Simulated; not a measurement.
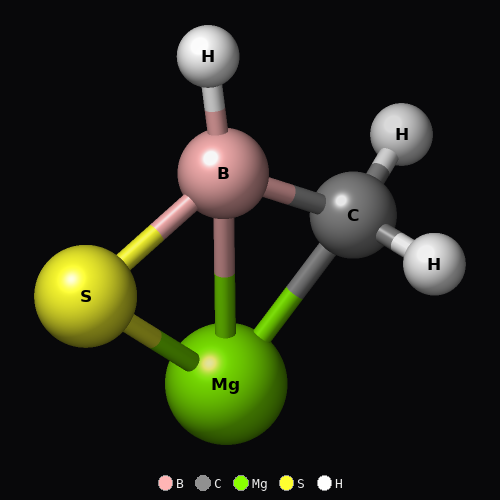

Computed geometry: PBE0-D4/def2-TZVP optimisation. No frequency run is at hand to confirm it as a minimum. Properties computed with RKS PBE0-D4/def2-TZVPP.

Computed properties:

The species is CH3BMgS.
- HOMO energy (Kohn–Sham orbital): −6.40 eV
- LUMO energy (Kohn–Sham orbital): −2.59 eV
- HOMO–LUMO gap: 3.81 eV
- dispersion correction: −12.7 kJ/mol

The PBE0-D4/def2-TZVPP run behind this (7 atoms in its input) needed 2.9 s (wall time) on 2 threads of Intel Xeon 6975P-C. The host was shared, and the program was a development build.
